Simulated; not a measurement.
## Geometry relaxation of SiH3O2

SiH3O2, multiplicity 2, computed with wB97X-V/def2-SVP, UKS.

Figures and captions count atoms from 1; the log counts them from 0 in places.

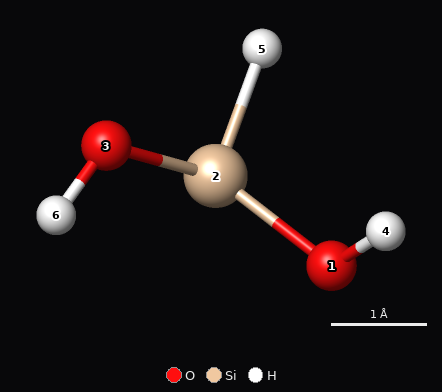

**Figure 1.** The input geometry (ball-and-stick view, seen at a tilt; atoms are numbered from 1 in the order of the input).

**Summary**

```tsv
quantity	value
outcome	converged
total energy	−441.453444 hartree
basis functions	61
largest force	0.002 eV/Å
⟨S²⟩	0.752
SCF solution under orbital rotations	stable
dipole moment	1.19 D
hardware	1 thread of Intel Xeon (Granite Rapids), 96 GiB of memory available, shared host
wall time	28 s
peak memory	0.23 GiB
```

**Input**
```yaml
crystal:
  periodic: [false, false, false]
  atoms:
    - {symbol: O, position_ang: [-1.385150, -0.243860, -0.354380]}
    - {symbol: Si, position_ang: [0.051410, 0.422210, 0.079240]}
    - {symbol: O, position_ang: [1.274030, -0.668570, 0.183160]}
    - {symbol: H, position_ang: [-1.456660, -0.615580, -1.234790]}
    - {symbol: H, position_ang: [0.526670, 1.393040, -0.933360]}
    - {symbol: H, position_ang: [1.219010, -1.336090, 0.868560]}
basis:
  gaussian:
    orbitals: def2-SVP
magnetization:
  spin_polarized: true
  initial_magnetization: 1
relax: {}
hamiltonian:
  xc: {name: wB97X-V}
```

Launch command:
```bash
dft run run.yaml --threads 1 --pin off --max-ram 3480MiB --events-out events.jsonl --progress --plain --runs-dir runs
```

**Log**
```
The last accepted step is kept in runs//last_step.txt (removed where the run ends without a failure and the disk answers)
Functional definition: wB97X-V
  name "wB97X-V"
  parameter omega = 0.3/bohr
  parameter cx = 0.167
  parameter cx1 = 0.603
  parameter cx2 = 1.194
  parameter css0 = 0.556
  parameter css1 = -0.257
  parameter cos0 = 1.219
  parameter cos1 = -1.850
  parameter b = 6.0
  parameter c = 0.01
  exchange = spin_sum(e_x_unif_sr(omega)*poly(b97_u_x, 1 - cx, cx1, cx2)) + cx*exact_x_sr(omega) + exact_x_lr(omega)
  correlation = spin_sum(e_c_pw_same_spin*poly(b97_u_same, css0, css1))
      + integral(e_c_pw_opposite_spin*poly(b97_u_opposite, cos0, cos1)) + vv10(b, c)
615 factors; integrals over basis functions are off by at most 4.6e-4 eV
210 factors; integrals over basis functions are off by at most 5.5e-7 eV
mean field evaluation 1: about -12007.1177 eV, gradient 3.9e1 eV
mean field evaluation 2: about -12006.8686 eV, gradient 4.1e1 eV
mean field evaluation 4: about -12012.5249 eV, gradient 6.9e-1 eV
mean field evaluation 8: about -12012.5303 eV, gradient 3.0e-2 eV
mean field -12012.53036629 eV, -441.4523485758 hartree, gradient 4.2e-5 eV, S^2 0.751331; 0 other end points of the search recorded, 0 dependent functions left out
the calculation of the forces begins
reference -12012.53036572 eV, -441.4523485546 hartree; 17, 16 occupied and 44, 45 virtual orbitals, 615 factors
relax step   1: F+E_penalty+E_count = -12012.53036629 eV  Δ(F+E_penalty+E_count) = +0.000e0 eV  max|allowed force component| = 8.351e-1 eV/Å  Δτ_max = 0.0000 Å  (26 SCF iters, accepted)
these checks for a lower state are left out or cut short: starts, cluster_reference, orbital_swaps, neighbouring_geometries, increment
615 factors; integrals over basis functions are off by at most 4.7e-4 eV
210 factors; integrals over basis functions are off by at most 5.6e-7 eV
mean field evaluation 16: about -12012.5478 eV, gradient 9.0e-1 eV
mean field -12012.55233958 eV, -441.4531560792 hartree, gradient 2.6e-5 eV, S^2 0.751417; 0 other end points of the search recorded, 0 dependent functions left out
the calculation of the forces begins
reference -12012.55233898 eV, -441.4531560572 hartree; 17, 16 occupied and 44, 45 virtual orbitals, 615 factors
relax step   2: F+E_penalty+E_count = -12012.55233958 eV  Δ(F+E_penalty+E_count) = -2.197e-2 eV  max|allowed force component| = 4.954e-1 eV/Å  Δτ_max = 0.0134 Å  (27 SCF iters, accepted)
these checks for a lower state are left out or cut short: starts, cluster_reference, orbital_swaps, neighbouring_geometries, increment
615 factors; integrals over basis functions are off by at most 4.7e-4 eV
210 factors; integrals over basis functions are off by at most 5.6e-7 eV
mean field -12012.55965775 eV, -441.4534250170 hartree, gradient 1.5e-5 eV, S^2 0.751478; 0 other end points of the search recorded, 0 dependent functions left out
the calculation of the forces begins
reference -12012.55965714 eV, -441.4534249944 hartree; 17, 16 occupied and 44, 45 virtual orbitals, 615 factors
relax step   3: F+E_penalty+E_count = -12012.55965775 eV  Δ(F+E_penalty+E_count) = -7.318e-3 eV  max|allowed force component| = 4.626e-2 eV/Å  Δτ_max = 0.0133 Å  (27 SCF iters, accepted)
these checks for a lower state are left out or cut short: starts, cluster_reference, orbital_swaps, neighbouring_geometries, increment
615 factors; integrals over basis functions are off by at most 4.7e-4 eV
210 factors; integrals over basis functions are off by at most 5.6e-7 eV
mean field -12012.55988283 eV, -441.4534332884 hartree, gradient 1.5e-5 eV, S^2 0.751490; 0 other end points of the search recorded, 0 dependent functions left out
the calculation of the forces begins
reference -12012.55988221 eV, -441.4534332658 hartree; 17, 16 occupied and 44, 45 virtual orbitals, 615 factors
relax step   4: F+E_penalty+E_count = -12012.55988283 eV  Δ(F+E_penalty+E_count) = -2.251e-4 eV  max|allowed force component| = 2.317e-2 eV/Å  Δτ_max = 0.0073 Å  (26 SCF iters, accepted)
these checks for a lower state are left out or cut short: starts, cluster_reference, orbital_swaps, neighbouring_geometries, increment
615 factors; integrals over basis functions are off by at most 4.7e-4 eV
210 factors; integrals over basis functions are off by at most 5.7e-7 eV
mean field evaluation 32: about -12012.5570 eV, gradient 5.5e-1 eV
mean field -12012.56010901 eV, -441.4534416004 hartree, gradient 1.8e-5 eV, S^2 0.751499; 0 other end points of the search recorded, 0 dependent functions left out
the calculation of the forces begins
reference -12012.56010839 eV, -441.4534415778 hartree; 17, 16 occupied and 44, 45 virtual orbitals, 615 factors
relax step   5: F+E_penalty+E_count = -12012.56010901 eV  Δ(F+E_penalty+E_count) = -2.262e-4 eV  max|allowed force component| = 3.381e-2 eV/Å  Δτ_max = 0.0153 Å  (27 SCF iters, accepted)
these checks for a lower state are left out or cut short: starts, cluster_reference, orbital_swaps, neighbouring_geometries, increment
615 factors; integrals over basis functions are off by at most 4.7e-4 eV
210 factors; integrals over basis functions are off by at most 5.7e-7 eV
mean field -12012.56017565 eV, -441.4534440493 hartree, gradient 2.7e-5 eV, S^2 0.751503; 0 other end points of the search recorded, 0 dependent functions left out
the calculation of the forces begins
reference -12012.56017503 eV, -441.4534440268 hartree; 17, 16 occupied and 44, 45 virtual orbitals, 615 factors
relax step   6: F+E_penalty+E_count = -12012.56017565 eV  Δ(F+E_penalty+E_count) = -6.664e-5 eV  max|allowed force component| = 1.228e-2 eV/Å  Δτ_max = 0.0083 Å  (25 SCF iters, accepted)
these checks for a lower state are left out or cut short: starts, cluster_reference, orbital_swaps, neighbouring_geometries, increment
615 factors; integrals over basis functions are off by at most 4.7e-4 eV
210 factors; integrals over basis functions are off by at most 5.7e-7 eV
mean field -12012.56018357 eV, -441.4534443403 hartree, gradient 2.5e-5 eV, S^2 0.751500; 0 other end points of the search recorded, 0 dependent functions left out
the calculation of the forces begins
reference -12012.56018295 eV, -441.4534443178 hartree; 17, 16 occupied and 44, 45 virtual orbitals, 615 factors
relax step   7: F+E_penalty+E_count = -12012.56018357 eV  Δ(F+E_penalty+E_count) = -7.919e-6 eV  max|allowed force component| = 2.286e-3 eV/Å  Δτ_max = 0.0010 Å  (21 SCF iters, accepted)
```

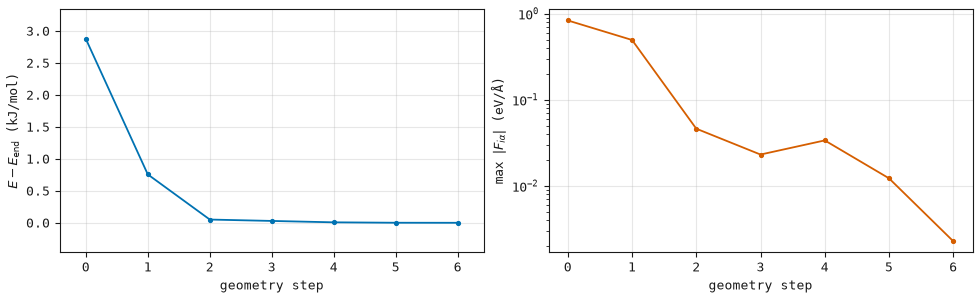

**Figure 2.** Progress of the relaxation, step by step (the first geometry is step 0 here and step 1 in the log).

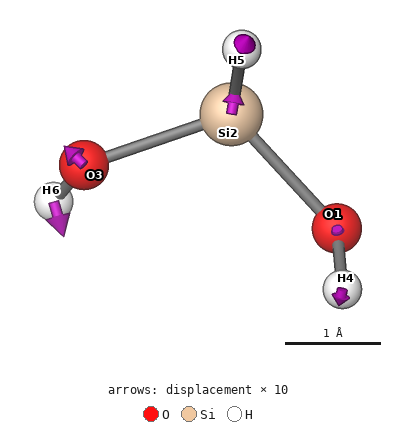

**Figure 3.** The starting structure with the displacements as pink arrows, magnified 10 times (ball-and-stick view, seen at a tilt). The two geometries are laid on each other by the best rigid fit. Over 6 geometry steps the energy falls by 2.88 kJ/mol. The largest force component goes from 0.84 to 0.0023 eV/Å. The largest move after the best rigid fit is that of H6, 0.040 Å. Largest moves by element: H 0.040 Å, O 0.031 Å, Si 0.030 Å. Among the contacts that change: O1–Si2 1.642 → 1.667 Å, Si2–H5 1.481 → 1.499 Å, O1–H4 0.958 → 0.965 Å, O3–H6 0.958 → 0.964 Å. (Atoms are counted from 1 in the order of the input.)

```
615 factors; integrals over basis functions are off by at most 4.7e-4 eV
210 factors; integrals over basis functions are off by at most 5.7e-7 eV
mean field -12012.56018357 eV, -441.4534443403 hartree, gradient 2.5e-5 eV, S^2 0.751500; 1 other end points of the search recorded, 0 dependent functions left out
the calculation of the forces begins
reference -12012.56018295 eV, -441.4534443178 hartree; 17, 16 occupied and 44, 45 virtual orbitals, 615 factors
Total energy: -12012.56018295 eV, -441.4534443178 hartree
Atom 0 at    -1.391251    -0.251676    -0.350738 Å, force    -0.000145     0.000274    -0.000341 eV/Å
Atom 1 at     0.055426     0.449303     0.090588 Å, force    -0.000519    -0.000200     0.002286 eV/Å
Atom 2 at     1.297884    -0.661060     0.202164 Å, force     0.001445    -0.000693    -0.001664 eV/Å
Atom 3 at    -1.460741    -0.634824    -1.233880 Å, force     0.000457     0.000280    -0.000353 eV/Å
Atom 4 at     0.531032     1.414800    -0.952554 Å, force    -0.000363    -0.000800    -0.000432 eV/Å
Atom 5 at     1.196961    -1.365393     0.852849 Å, force    -0.000875     0.001140     0.000505 eV/Å
Dipole moment:    -0.033991    -0.239637    -0.051095 e Å
```

**Trajectory as extended XYZ (Å, eV, eV/Å), 7 frames, from step=1 to step=7**
```
6
Properties=species:S:1:pos:R:3:forces:R:3 step=1 energy=-12012.53037
O    -1.3852   -0.2439   -0.3544   -0.6273  -0.2154   0.0426
Si    0.0514    0.4222    0.0792   -0.0228   0.8351   0.4790
O     1.2740   -0.6686    0.1832    0.6641  -0.4330  -0.1265
H    -1.4567   -0.6156   -1.2348   -0.1003  -0.1656  -0.3370
H     0.5267    1.3930   -0.9334    0.0807   0.2011  -0.2471
H     1.2190   -1.3361    0.8686    0.0057  -0.2221   0.1890
6
Properties=species:S:1:pos:R:3:forces:R:3 step=2 energy=-12012.55234
O    -1.3912   -0.2442   -0.3558   -0.3456  -0.1707  -0.0702
Si    0.0515    0.4303    0.0878   -0.0014   0.4954   0.1630
O     1.2821   -0.6703    0.1898    0.3657  -0.2916  -0.0054
H    -1.4640   -0.6186   -1.2409   -0.0343  -0.0355  -0.0632
H     0.5265    1.4019   -0.9434    0.0244   0.0542  -0.0604
H     1.2243   -1.3479    0.8710   -0.0088  -0.0519   0.0362
6
Properties=species:S:1:pos:R:3:forces:R:3 step=3 energy=-12012.55966
O    -1.3974   -0.2467   -0.3576   -0.0154  -0.0207   0.0006
Si    0.0529    0.4406    0.0896   -0.0104   0.0422   0.0132
O     1.2927   -0.6705    0.1978    0.0463  -0.0211  -0.0134
H    -1.4716   -0.6254   -1.2422    0.0045   0.0015  -0.0005
H     0.5296    1.4116   -0.9486    0.0032  -0.0127   0.0043
H     1.2231   -1.3586    0.8693   -0.0282   0.0109  -0.0041
6
Properties=species:S:1:pos:R:3:forces:R:3 step=4 energy=-12012.55988
O    -1.3965   -0.2480   -0.3562    0.0010  -0.0054   0.0108
Si    0.0527    0.4438    0.0912   -0.0079  -0.0027  -0.0116
O     1.2939   -0.6676    0.1988    0.0230  -0.0022  -0.0061
H    -1.4691   -0.6275   -1.2406    0.0074   0.0036   0.0026
H     0.5307    1.4107   -0.9496   -0.0004   0.0005   0.0047
H     1.2176   -1.3603    0.8648   -0.0232   0.0063  -0.0004
6
Properties=species:S:1:pos:R:3:forces:R:3 step=5 energy=-12012.56011
O    -1.3937   -0.2506   -0.3529    0.0138   0.0089   0.0072
Si    0.0539    0.4483    0.0907   -0.0001  -0.0338  -0.0017
O     1.2964   -0.6629    0.2013   -0.0038   0.0093  -0.0007
H    -1.4646   -0.6329   -1.2363    0.0053   0.0023   0.0018
H     0.5322    1.4134   -0.9512   -0.0030   0.0037  -0.0030
H     1.2051   -1.3641    0.8568   -0.0121   0.0096  -0.0036
6
Properties=species:S:1:pos:R:3:forces:R:3 step=6 energy=-12012.56018
O    -1.3915   -0.2514   -0.3511    0.0015   0.0030   0.0037
Si    0.0550    0.4497    0.0911    0.0004  -0.0123  -0.0049
O     1.2975   -0.6608    0.2023   -0.0004  -0.0005   0.0026
H    -1.4610   -0.6349   -1.2341    0.0023   0.0012   0.0004
H     0.5313    1.4142   -0.9526   -0.0010   0.0030   0.0003
H     1.1980   -1.3657    0.8527   -0.0029   0.0055  -0.0020
6
Properties=species:S:1:pos:R:3:forces:R:3 step=7 energy=-12012.56018
O    -1.3913   -0.2517   -0.3507   -0.0001   0.0003  -0.0003
Si    0.0554    0.4493    0.0906   -0.0005  -0.0002   0.0023
O     1.2979   -0.6611    0.2022    0.0014  -0.0007  -0.0017
H    -1.4607   -0.6348   -1.2339    0.0005   0.0003  -0.0004
H     0.5310    1.4148   -0.9526   -0.0004  -0.0008  -0.0004
H     1.1970   -1.3654    0.8528   -0.0009   0.0011   0.0005
```
